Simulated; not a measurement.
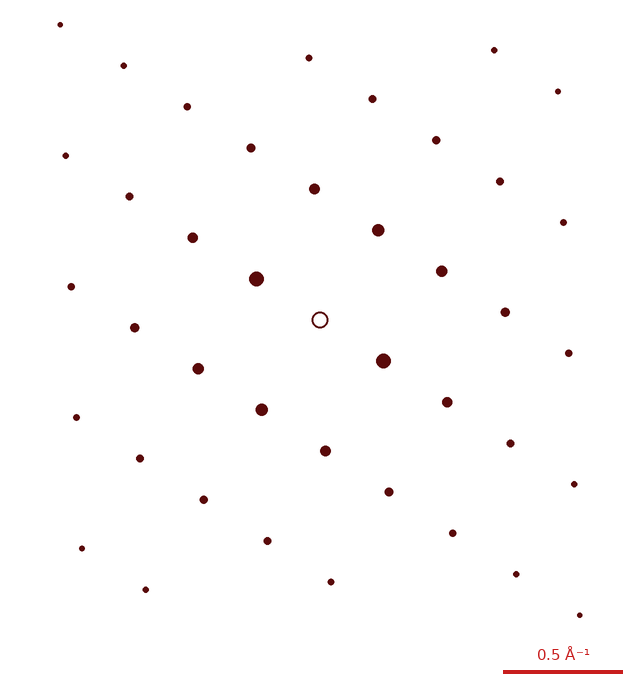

The pattern is a kinematic simulation for 200 kV electrons (no multiple scattering; isotropic B = 0.5 Å²).

Phase: Ca, space group Im-3m (No. 229), a = 4.43 Å. Structure: the input geometry of an electronic-structure calculation (not necessarily at equilibrium); the starting structure was generated, so it need not be a known form of this composition.

```
Ca
1.0
     4.42885    0.00000    0.00000
     0.00000    4.42885    0.00000
     0.00000    0.00000    4.42885
Ca
2
Direct
  0.00000 0.00000 0.00000
  0.50000 0.50000 0.50000
```

Measure the pattern against the scale bar and name the zone.

Answer. The spots form a rectangular net whose two shortest vectors correspond to d = 3.13 Å and 2.21 Å, 90.0° apart. They index as 1 -1 0 and 0 0 2, so the zone axis is ±[110] (or an equivalent direction of <110>).

Which reflections of this zone are missing, and why?

Answer. The lattice centring (I) removes all reflections that break h + k + l = 2n.

List the strongest reflections.

Answer. Strongest reflections with d > 0.80 Å, one of each family (|F|² from tabulated Gaussian fits of the electron scattering factors, times a small damping for the curvature of the Ewald sphere):

```json
{"hkl": "1 -1 0", "d (Å)": "3.132", "I (strongest = 100)": "100"}
{"hkl": "0 0 2", "d (Å)": "2.214", "I (strongest = 100)": "48"}
{"hkl": "1 -1 2", "d (Å)": "1.808", "I (strongest = 100)": "30"}
{"hkl": "2 -2 0", "d (Å)": "1.566", "I (strongest = 100)": "21"}
{"hkl": "2 -2 2", "d (Å)": "1.278", "I (strongest = 100)": "12"}
{"hkl": "0 0 4", "d (Å)": "1.107", "I (strongest = 100)": "8"}
```

Run time: the PBE single point behind this needed 0.22 s of wall time on 4 threads (processor not recorded). The program was a development build.
